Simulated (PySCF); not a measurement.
# H₆PtO₆ (-2): ligand-field states, spin distribution

What do calculations give for the ligand-field states, spin distribution of H₆PtO₆ (-2)?

Programs: PySCF 2.14.0, with routines of our own; each step states its level. All values are computed. Atoms count from 0.

### 1 The system as given

13 atoms, charge -2, states of the metal's open shell are computed; geometry from: model start, shaken.

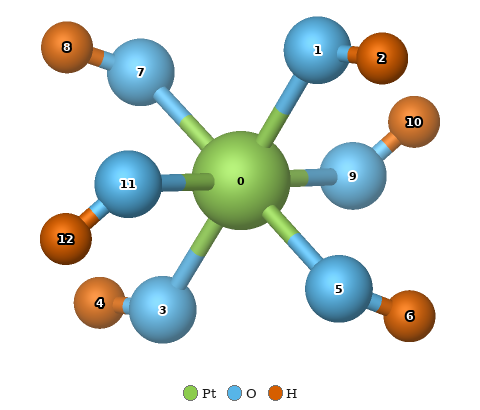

The starting geometry (platinum green, oxygen blue, hydrogen orange); sticks join atoms by distance alone.

### 2 Geometry optimisation at PBE0-D3(BJ)/def2-SVP

The job: settings as JSON, then the geometry in Å.

```
{"job": {"xc": "PBE0", "basis": "def2-SVP", "d3": "d3bj", "grid": 1, "maxiter": 45, "solvent": "water", "kind": "geom"}, "charge": -2, "metal": "Pt", "open_shell": "d6"}
Pt     0.000020     0.004480    -0.004110
O     -0.013360    -0.006820     1.940130
H      0.800900     0.020100     2.487620
O     -0.009310     0.007350    -1.949650
H     -0.798420    -0.013960    -2.495440
O      1.965430    -0.020160    -0.006860
H      2.466480     0.780660    -0.027630
O     -1.958530    -0.019010     0.004070
H     -2.492650    -0.802800    -0.037750
O     -0.008080     1.954270     0.001700
H     -0.022950     2.487830     0.785320
O     -0.012130    -1.939090    -0.012110
H     -0.000490    -2.481730    -0.808750
```

On the command line:

```
OMP_NUM_THREADS=1 python lf_run.py task.json out
```

One launch serves the whole session: the jobs run in the order shown.

Standard output:

```text
step   0  E = -573.66906932  max force = 0.047649
step   1  E = -573.70482501  max force = 0.013294
step   2  E = -573.72156081  max force = 0.008781
step   3  E = -573.72314113  max force = 0.006272
step   4  E = -573.72355269  max force = 0.006917
step   5  E = -573.72422164  max force = 0.000988
step   6  E = -573.72428050  max force = 0.000611
step   7  E = -573.72429759  max force = 0.000333
step   8  E = -573.72430679  max force = 0.000491
step   9  E = -573.72430894  max force = 0.000225
optimisation converged
```

Wall time 3.3 min (1 thread of AMD EPYC 7R43, shared host); peak memory 1.3 GiB.

Along the way:

```csv
step,energy from step 0 (eV),largest force component (eV/Å)
0,0.0000,2.4502
1,-0.9730,0.6836
2,-1.4284,0.4515
3,-1.4714,0.3225
4,-1.4826,0.3557
5,-1.5008,0.0508
6,-1.5024,0.0314
7,-1.5028,0.0171
8,-1.5031,0.0252
9,-1.5031,0.0116
```

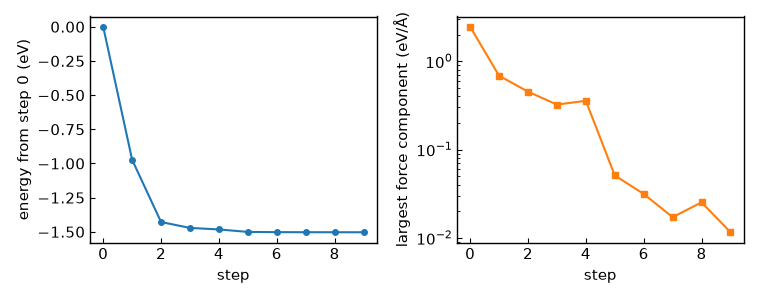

Energy and force, step by step.

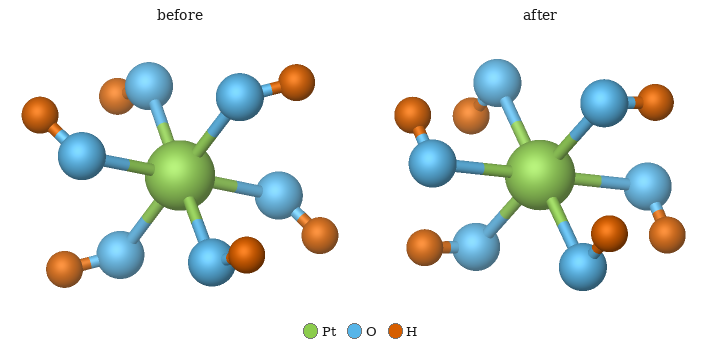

The geometry before (left) and after (right).

Close pairs (by a distance rule), those that changed most:

| bond | before (Å) | after (Å) | change (Å) |
| --- | --- | --- | --- |
| Pt0–O11 | 1.944 | 2.008 | +0.064 |
| Pt0–O1 | 1.944 | 2.007 | +0.063 |
| Pt0–O3 | 1.946 | 2.008 | +0.062 |
| Pt0–O9 | 1.950 | 2.007 | +0.057 |
| Pt0–O7 | 1.959 | 2.008 | +0.049 |
| Pt0–O5 | 1.966 | 2.007 | +0.042 |
| O5–H6 | 0.945 | 0.969 | +0.024 |
| O9–H10 | 0.948 | 0.969 | +0.021 |

The next job starts from the end point, and lists it.

| at the end point | value |
| --- | --- |
| point group (found at 0.08 Å tolerance) | S6 |
| rotational constants (GHz, main isotopes) | 2.064, 1.698, 1.698 |

### 3 Ligand-field states: state-averaged CASSCF in water

The job: settings as JSON, then the geometry in Å.

```
{"job": {"kind": "lf", "basis": {"metal": "x2c-TZVPall", "ligand": "x2c-SVPall"}, "nevpt": true, "solvent": "water"}, "charge": -2, "metal": "Pt", "open_shell": "d6"}
Pt     0.000000     0.000000     0.000000
O      0.097896     2.002748     0.097896
H      0.044169     2.090851     1.061776
O     -0.097896    -2.002748    -0.097896
H     -0.044169    -2.090851    -1.061776
O      0.097896     0.097896     2.002748
H      1.061776     0.044169     2.090851
O     -0.097896    -0.097896    -2.002748
H     -1.061776    -0.044169    -2.090851
O      2.002748     0.097896     0.097896
H      2.090851     1.061776     0.044169
O     -2.002748    -0.097896    -0.097896
H     -2.090851    -1.061776    -0.044169
```

With the program's defaults for keys left out, this is: state-averaged CASSCF of the metal d shell, SC-NEVPT2 on the averaged canonical orbitals, state-interaction spin-orbit coupling.

Standard output:

```text
basis functions 195, electrons 134, active (6e, 5o)
stage 1: DIIS on the effective Fock matrix, level shift 0.30
cycle   1  E = -18858.3179154631  dE = -1.886e+04  max|g| = 2.921e+00
cycle   2  E = -18863.0311448067  dE = -4.713e+00  max|g| = 1.686e+00
cycle   3  E = -18865.0864083834  dE = -2.055e+00  max|g| = 8.324e-01
cycle   4  E = -18865.4632272999  dE = -3.768e-01  max|g| = 5.711e-02
cycle   5  E = -18865.4690304532  dE = -5.803e-03  max|g| = 2.465e-02
cycle   6  E = -18865.4699658586  dE = -9.354e-04  max|g| = 2.165e-02
cycle   7  E = -18865.4702635057  dE = -2.976e-04  max|g| = 9.387e-03
cycle   8  E = -18865.4703464027  dE = -8.290e-05  max|g| = 2.443e-03
cycle   9  E = -18865.4703704625  dE = -2.406e-05  max|g| = 1.404e-03
cycle  10  E = -18865.4703762643  dE = -5.802e-06  max|g| = 8.179e-04
cycle  11  E = -18865.4703779656  dE = -1.701e-06  max|g| = 4.661e-04
...
cycle  32  E = -18865.4703787296  dE =  1.455e-11  max|g| = 1.575e-05
cycle  33  E = -18865.4703787296  dE =  1.819e-11  max|g| = 1.401e-05
cycle  34  E = -18865.4703787296  dE =  1.819e-11  max|g| = 1.658e-05
cycle  35  E = -18865.4703787296  dE =  2.183e-11  max|g| = 1.606e-05
cycle  36  E = -18865.4703787296  dE = -2.910e-11  max|g| = 1.674e-05
cycle  37  E = -18865.4703787301  dE = -5.530e-10  max|g| = 1.408e-05
cycle  38  E = -18865.4703787302  dE = -3.274e-11  max|g| = 1.441e-05
cycle  39  E = -18865.4703787303  dE = -8.731e-11  max|g| = 1.348e-05
cycle  40  E = -18865.4703787303  dE = -2.183e-11  max|g| = 1.347e-05
stage 2: quasi-Newton rotations from the point of smallest gradient
cycle  42  E = -18865.4703787305  dE = -2.510e-10  max|g| = 7.879e-06
converged average energy = -18865.4703787305

 mult deg   label        CASSCF/cm-1   NEVPT2/cm-1
   1   1   1Ag                 0.0           0.0
   3   2   3Eg             28291.6       33534.5
   3   1   3Ag             28631.7       34221.6
   3   1   3Ag             33803.2       37249.3
   3   2   3Eg             34158.7       37261.0
   1   2   1Eg             33215.4       37907.1
   1   1   1Ag             33592.9       38538.1
   1   1   1Ag             42056.7       44328.6
   1   2   1Eg             42946.6       44915.0
   5   2   5Eg             49424.9       61300.6
   5   1   5Ag             50869.6       63245.7
   3   3   3T2g            62351.3       71875.3
   3   2   3Eg             63370.0       72300.3
   3   1   3Ag             63895.8       73615.6
   3   1   3Ag             65233.1       73860.9
   3   1   3Ag             68062.4       74909.2
   3   2   3Eg             68290.3       75304.3
   3   2   3Eg             66559.2       75766.0
   3   2   3Eg             67087.4       76319.8
   1   2   1Eg             68026.4       76815.8
   1   2   1Eg             70576.0       78316.9
   1   1   1Ag             69774.1       78600.3
   1   1   1Ag             71514.4       79252.1
   1   2   1Eg             74072.4       80638.4
   1   2   1Eg             76128.0       82364.0
   1   1   1Ag             75213.0       82365.4
   1   1   1Ag             77627.2       82544.7
   3   2   3Eg             81110.3       82732.2
   1   1   1Ag             76637.3       83091.6
   3   1   3Ag             82544.0       84587.1
   3   1   3Ag             79105.6       86402.0
   1   2   1Eg             84950.0       88635.0
   1   1   1Ag             88370.9       89549.2
   1   2   1Eg             89949.9       91759.9
   1   2   1Eg             98740.6       99673.3
   5   2   5Eg             86531.5      101143.6
   1   1   1Ag            103653.4      105810.6
   3   2   3Eg             98988.9      111428.5
   3   1   3Ag            100441.5      112565.4
   3   2   3Eg            101181.7      113443.6
   3   1   3Ag            102517.0      114835.6
   3   2   3Eg            103122.1      115107.2
   3   1   3Ag            103137.4      115258.5
   3   2   3Eg            104849.7      115892.6
   3   1   3Ag            106301.7      116150.1
   1   1   1Ag            106696.9      117301.4
   1   1   1Ag            107376.5      118497.0
   1   2   1Eg            108272.2      118945.7
   1   2   1Eg            113945.4      119802.5
   1   2   1Eg            110205.7      119998.3
   1   1   1Ag            115955.5      120118.1
   1   1   1Ag            111209.7      121431.7
   3   2   3Eg            116713.5      123761.0
   3   1   3Ag            117765.1      124684.6
   3   2   3Eg            119080.5      126012.2
   3   1   3Ag            119021.7      126076.7
   1   1   1Ag            123178.4      128934.3
   1   2   1Eg            122917.1      129217.9
   1   2   1Eg            125735.1      131516.1
   1   1   1Ag            125267.1      131989.2

spin-orbit levels / cm-1
      0.00  x1  1Ag 0.93 3Eg 0.05
  31025.86  x2  3Eg 0.61 3Eg 0.23 3Ag 0.06
  32100.44  x1  3Ag 0.35 3Eg 0.31 3Eg 0.09
  32202.11  x2  3Eg 0.55 3Ag 0.26 3Ag 0.09
  32334.03  x1  3Eg 0.33 3Ag 0.20 3Ag 0.15
  32772.58  x2  3Eg 0.28 3Eg 0.19 1Eg 0.19
  37777.69  x1  3Eg 0.49 3Ag 0.34 1Ag 0.06
  38024.81  x1  3Eg 0.59 3Ag 0.21 1Ag 0.14
  38175.34  x2  3Eg 0.32 3Ag 0.28 3Eg 0.25
  39362.59  x2  3Eg 0.47 3Ag 0.21 3Eg 0.17
  40404.75  x2  3Eg 0.45 3Ag 0.40 3Eg 0.05
  40890.79  x1  3Eg 0.87 3Eg 0.07
  41328.36  x2  1Eg 0.63 3Eg 0.21 3Ag 0.12
  41508.85  x1  3Eg 0.82 3Ag 0.10 1Ag 0.03
  42511.23  x1  1Ag 0.59 3Ag 0.37
  46321.52  x1  1Ag 0.87 3Ag 0.06
  46509.85  x2  1Eg 0.90 3Eg 0.03
  59497.08  x2  5Eg 0.76 5Ag 0.15 3Ag 0.04
  59732.07  x1  5Eg 0.66 5Ag 0.24 3Ag 0.05
  62194.17  x1  5Eg 0.94
  62607.13  x2  5Eg 0.82 5Ag 0.11
  63659.53  x2  5Eg 0.60 5Ag 0.34
  65915.63  x1  5Ag 0.52 5Eg 0.35 3T2g 0.04
  65925.32  x1  5Eg 0.79 5Ag 0.08 3Eg 0.03
  65931.79  x1  5Eg 0.88 3Eg 0.03
  65990.21  x2  5Ag 0.60 5Eg 0.25
  66144.91  x2  5Ag 0.60 5Eg 0.31
  69404.21  x2  3Eg 0.26 3T2g 0.25 3Eg 0.15
  71077.61  x1  3T2g 0.78 3Eg 0.07
  71892.95  x2  3T2g 0.52 3Ag 0.18 1Eg 0.07
```

Run time: 43 s. Hardware: 1 thread of AMD EPYC 7R43, shared host; peak memory 0.86 GiB.

Warnings kept with the result: strongly covalent, metal-shell active space is small for this complex.

In short:

```
             quantity      value
spin-orbit constant ζ  4138 cm⁻¹
```

Powder susceptibility:

```csv
T (K),χT (cm³ K/mol),μ(eff)
2,0.000,0.02
5,0.000,0.04
10,0.000,0.05
20,0.001,0.07
30,0.001,0.09
50,0.002,0.12
75,0.003,0.14
100,0.003,0.17
150,0.005,0.20
200,0.007,0.23
250,0.009,0.26
300,0.010,0.29
```

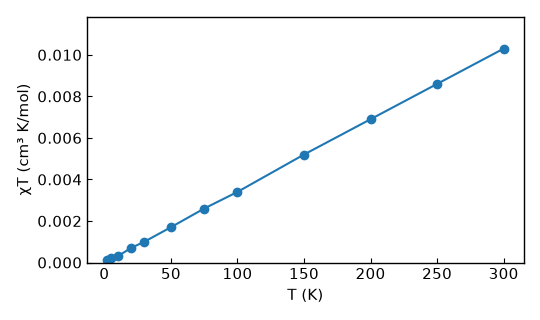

χT against temperature.

Orbitals, density, ELF and potential are computed afterwards from the orbital file.

In these pictures sticks join atoms by distance alone, so bonds to metals can be missing or extra.

### 4 Spin distribution: unrestricted DFT, spin states

The job, as its differences from that of step 3:

```diff
@@ -1,2 +1,2 @@
-{"job": {"kind": "lf", "basis": {"metal": "x2c-TZVPall", "ligand": "x2c-SVPall"}, "nevpt": true, "solvent": "water"}, "charge": -2, "metal": "Pt", "open_shell": "d6"}
+{"job": {"kind": "spin", "xc": "BP86"}, "charge": -2, "metal": "Pt", "open_shell": "d6"}
 Pt     0.000000     0.000000     0.000000
```

Level: unrestricted DFT energies of the spin multiplicities at one geometry, beside CASSCF and NEVPT2 of the metal shell.

Standard output:

```text
multiplicity 5
final grid: 115072 points
cycle   1  E = -18877.7822254890  dE =  2.009e-01  |g| = 9.024e-01  |ddm| = 1.545e+00
cycle   2  E = -18868.1480283315  dE =  9.634e+00  |g| = 3.909e+00  |ddm| = 1.005e+01
cycle   3  E = -18877.8830468405  dE = -9.735e+00  |g| = 7.350e-01  |ddm| = 1.000e+01
cycle   4  E = -18877.8274281143  dE =  5.562e-02  |g| = 8.002e-01  |ddm| = 5.196e+00
cycle   5  E = -18878.0918897914  dE = -2.645e-01  |g| = 2.534e-01  |ddm| = 5.130e+00
cycle   6  E = -18878.0792812247  dE =  1.261e-02  |g| = 3.032e-01  |ddm| = 1.109e+00
cycle   7  E = -18878.1000904708  dE = -2.081e-02  |g| = 2.116e-01  |ddm| = 1.086e+00
cycle   8  E = -18878.1161410164  dE = -1.605e-02  |g| = 1.160e-01  |ddm| = 9.517e-01
cycle   9  E = -18878.1179661944  dE = -1.825e-03  |g| = 9.765e-02  |ddm| = 1.085e+00
cycle  10  E = -18878.1200440571  dE = -2.078e-03  |g| = 7.489e-02  |ddm| = 8.729e-01
cycle  11  E = -18878.1186733097  dE =  1.371e-03  |g| = 9.202e-02  |ddm| = 1.074e+00
cycle  12  E = -18878.1197009668  dE = -1.028e-03  |g| = 7.925e-02  |ddm| = 8.793e-02
cycle  13  E = -18878.1194231809  dE =  2.778e-04  |g| = 8.285e-02  |ddm| = 1.038e+00
cycle  14  E = -18878.1195893410  dE = -1.662e-04  |g| = 8.064e-02  |ddm| = 1.013e+00
cycle  15  E = -18878.1195756942  dE =  1.365e-05  |g| = 8.049e-02  |ddm| = 1.954e-01
cycle  16  E = -18878.1195278145  dE =  4.788e-05  |g| = 8.138e-02  |ddm| = 8.812e-01
cycle  17  E = -18878.1198019151  dE = -2.741e-04  |g| = 7.811e-02  |ddm| = 4.853e-01
cycle  18  E = -18878.1198711777  dE = -6.926e-05  |g| = 7.696e-02  |ddm| = 7.557e-01
cycle  19  E = -18878.1186204013  dE =  1.251e-03  |g| = 9.052e-02  |ddm| = 7.134e-01
cycle  20  E = -18878.1197670347  dE = -1.147e-03  |g| = 7.869e-02  |ddm| = 2.758e-01
cycle  21  E = -18878.1192817129  dE =  4.853e-04  |g| = 8.353e-02  |ddm| = 1.925e-01
cycle  22  E = -18878.1195924592  dE = -3.107e-04  |g| = 7.973e-02  |ddm| = 4.307e-02
cycle  23  E = -18878.1190707066  dE =  5.218e-04  |g| = 8.583e-02  |ddm| = 1.058e+00
cycle  24  E = -18878.1196875780  dE = -6.169e-04  |g| = 7.933e-02  |ddm| = 3.545e-01
cycle  25  E = -18878.1195400454  dE =  1.475e-04  |g| = 8.048e-02  |ddm| = 4.950e-01
cycle  26  E = -18878.1194813430  dE =  5.870e-05  |g| = 8.101e-02  |ddm| = 8.182e-02
cycle  27  E = -18878.1195059627  dE = -2.462e-05  |g| = 8.110e-02  |ddm| = 7.418e-01
cycle  28  E = -18878.1188949790  dE =  6.110e-04  |g| = 8.775e-02  |ddm| = 1.504e-01
cycle  29  E = -18878.1190652873  dE = -1.703e-04  |g| = 8.607e-02  |ddm| = 9.254e-02
cycle  30  E = -18878.1185184192  dE =  5.469e-04  |g| = 9.142e-02  |ddm| = 9.183e-02
cycle  31  E = -18878.1169056565  dE =  1.613e-03  |g| = 1.095e-01  |ddm| = 7.848e-01
cycle  32  E = -18878.1194875689  dE = -2.582e-03  |g| = 8.285e-02  |ddm| = 1.784e-01
cycle  33  E = -18878.1195417068  dE = -5.414e-05  |g| = 8.097e-02  |ddm| = 1.398e-01
cycle  34  E = -18878.1177548278  dE =  1.787e-03  |g| = 9.890e-02  |ddm| = 1.068e+00
cycle  35  E = -18878.1166196510  dE =  1.135e-03  |g| = 1.089e-01  |ddm| = 5.294e-02
cycle  36  E = -18878.1163681228  dE =  2.515e-04  |g| = 1.107e-01  |ddm| = 2.782e-02
cycle  37  E = -18878.1194602796  dE = -3.092e-03  |g| = 8.155e-02  |ddm| = 2.547e-01
cycle  38  E = -18878.1198326191  dE = -3.723e-04  |g| = 7.759e-02  |ddm| = 4.151e-01
cycle  39  E = -18878.1200199322  dE = -1.873e-04  |g| = 7.466e-02  |ddm| = 1.021e+00
cycle  40  E = -18878.1159557994  dE =  4.064e-03  |g| = 1.141e-01  |ddm| = 1.087e+00
SCF not converged, last energy = -18878.1159557994
restart with level shift 0.25
final grid: 115072 points
cycle   1  E = -18878.0956303795  dE = -1.125e-01  |g| = 2.297e-01  |ddm| = 8.117e-01
cycle   2  E = -18878.0893585667  dE =  6.272e-03  |g| = 3.148e-01  |ddm| = 5.163e-01
cycle   3  E = -18878.1187954521  dE = -2.944e-02  |g| = 5.454e-02  |ddm| = 2.066e-01
cycle   4  E = -18878.1213089610  dE = -2.514e-03  |g| = 3.901e-02  |ddm| = 8.444e-02
cycle   5  E = -18878.1220933279  dE = -7.844e-04  |g| = 2.517e-02  |ddm| = 5.444e-02
cycle   6  E = -18878.1225050400  dE = -4.117e-04  |g| = 8.224e-03  |ddm| = 3.644e-02
cycle   7  E = -18878.1226279163  dE = -1.229e-04  |g| = 4.925e-03  |ddm| = 2.329e-02
cycle   8  E = -18878.1226903658  dE = -6.245e-05  |g| = 4.086e-03  |ddm| = 1.523e-02
cycle   9  E = -18878.1227274595  dE = -3.709e-05  |g| = 3.595e-03  |ddm| = 1.122e-02
cycle  10  E = -18878.1227530299  dE = -2.557e-05  |g| = 2.840e-03  |ddm| = 9.110e-03
...
cycle  48  E = -18878.1229206798  dE = -9.603e-07  |g| = 1.194e-03  |ddm| = 1.801e-03
cycle  49  E = -18878.1229222066  dE = -1.527e-06  |g| = 6.265e-04  |ddm| = 1.747e-03
cycle  50  E = -18878.1229234176  dE = -1.211e-06  |g| = 4.784e-04  |ddm| = 1.825e-03
cycle  51  E = -18878.1229237519  dE = -3.343e-07  |g| = 1.377e-03  |ddm| = 2.753e-03
cycle  52  E = -18878.1229243372  dE = -5.853e-07  |g| = 1.595e-03  |ddm| = 1.703e-03
cycle  53  E = -18878.1229230261  dE =  1.311e-06  |g| = 2.768e-03  |ddm| = 2.416e-03
cycle  54  E = -18878.1229269688  dE = -3.943e-06  |g| = 5.672e-04  |ddm| = 3.363e-03
cycle  55  E = -18878.1229281457  dE = -1.177e-06  |g| = 6.618e-04  |ddm| = 1.893e-03
cycle  56  E = -18878.1229291307  dE = -9.850e-07  |g| = 3.705e-04  |ddm| = 1.661e-03
level shift removed, Fock matrix diagonalised once more
converged SCF energy = -18878.1229291307
multiplicity 3
final grid: 115072 points
cycle   1  E = -18877.9717284222  dE =  1.258e-01  |g| = 7.575e-01  |ddm| = 2.121e+00
cycle   2  E = -18874.2789182747  dE =  3.693e+00  |g| = 2.897e+00  |ddm| = 7.436e+00
cycle   3  E = -18877.8457089112  dE = -3.567e+00  |g| = 9.655e-01  |ddm| = 7.272e+00
cycle   4  E = -18878.1455903656  dE = -2.999e-01  |g| = 4.371e-01  |ddm| = 1.581e+00
cycle   5  E = -18878.1093421156  dE =  3.625e-02  |g| = 5.225e-01  |ddm| = 2.185e+00
cycle   6  E = -18878.1930690261  dE = -8.373e-02  |g| = 2.535e-01  |ddm| = 1.417e+00
cycle   7  E = -18878.1875314796  dE =  5.538e-03  |g| = 2.887e-01  |ddm| = 2.167e+00
cycle   8  E = -18878.2047973564  dE = -1.727e-02  |g| = 2.136e-01  |ddm| = 1.234e+00
cycle   9  E = -18878.2105336539  dE = -5.736e-03  |g| = 1.901e-01  |ddm| = 2.064e+00
cycle  10  E = -18878.2084083454  dE =  2.125e-03  |g| = 1.983e-01  |ddm| = 1.257e+00
cycle  11  E = -18878.2143161739  dE = -5.908e-03  |g| = 1.724e-01  |ddm| = 1.630e-01
cycle  12  E = -18878.2094475731  dE =  4.869e-03  |g| = 1.943e-01  |ddm| = 2.032e+00
cycle  13  E = -18878.2209171281  dE = -1.147e-02  |g| = 1.463e-01  |ddm| = 1.966e+00
cycle  14  E = -18878.2111136859  dE =  9.803e-03  |g| = 1.878e-01  |ddm| = 4.630e-01
cycle  15  E = -18878.2145258926  dE = -3.412e-03  |g| = 1.751e-01  |ddm| = 1.855e-01
cycle  16  E = -18878.2305910610  dE = -1.607e-02  |g| = 8.609e-02  |ddm| = 4.471e-01
cycle  17  E = -18878.2247426261  dE =  5.848e-03  |g| = 1.265e-01  |ddm| = 1.044e+00
cycle  18  E = -18878.2322876519  dE = -7.545e-03  |g| = 7.089e-02  |ddm| = 1.040e+00
cycle  19  E = -18878.2358994383  dE = -3.612e-03  |g| = 2.038e-02  |ddm| = 4.654e-01
cycle  20  E = -18878.2360004622  dE = -1.010e-04  |g| = 2.108e-02  |ddm| = 1.413e-01
cycle  21  E = -18878.2329635160  dE =  3.037e-03  |g| = 7.872e-02  |ddm| = 6.254e-01
cycle  22  E = -18878.2359905989  dE = -3.027e-03  |g| = 3.474e-02  |ddm| = 4.248e-01
cycle  23  E = -18878.2359956034  dE = -5.005e-06  |g| = 3.400e-02  |ddm| = 4.944e-02
cycle  24  E = -18878.2350273970  dE =  9.682e-04  |g| = 5.331e-02  |ddm| = 2.135e-01
cycle  25  E = -18878.2353262559  dE = -2.989e-04  |g| = 4.672e-02  |ddm| = 5.681e-02
cycle  26  E = -18878.2358545675  dE = -5.283e-04  |g| = 3.564e-02  |ddm| = 6.231e-02
cycle  27  E = -18878.2360095419  dE = -1.550e-04  |g| = 3.131e-02  |ddm| = 4.142e-02
cycle  28  E = -18878.2362783385  dE = -2.688e-04  |g| = 2.464e-02  |ddm| = 1.471e-01
cycle  29  E = -18878.2364258686  dE = -1.475e-04  |g| = 1.533e-02  |ddm| = 9.868e-02
cycle  30  E = -18878.2365368554  dE = -1.110e-04  |g| = 6.387e-03  |ddm| = 5.894e-02
cycle  31  E = -18878.2365472955  dE = -1.044e-05  |g| = 3.644e-03  |ddm| = 2.982e-02
cycle  32  E = -18878.2365556261  dE = -8.331e-06  |g| = 6.819e-04  |ddm| = 2.047e-02
cycle  33  E = -18878.2365555086  dE =  1.176e-07  |g| = 9.248e-04  |ddm| = 3.819e-03
converged SCF energy = -18878.2365555086
multiplicity 1
final grid: 115072 points
cycle   1  E = -18878.3531047322  dE = -1.086e-01  |g| = 1.676e-01  |ddm| = 8.596e-01
cycle   2  E = -18878.3344523696  dE =  1.865e-02  |g| = 2.596e-01  |ddm| = 4.270e-01
cycle   3  E = -18878.3584948797  dE = -2.404e-02  |g| = 1.218e-01  |ddm| = 3.076e-01
cycle   4  E = -18878.3608454893  dE = -2.351e-03  |g| = 4.884e-02  |ddm| = 9.714e-02
cycle   5  E = -18878.3617064533  dE = -8.610e-04  |g| = 9.968e-04  |ddm| = 3.713e-02
cycle   6  E = -18878.3617068587  dE = -4.054e-07  |g| = 2.599e-04  |ddm| = 1.664e-03
converged SCF energy = -18878.3617068587
```

Wall time 3 min (1 thread of AMD EPYC 7R43, shared host); peak memory 1.1 GiB.

(Continued in part 2 of 3.)
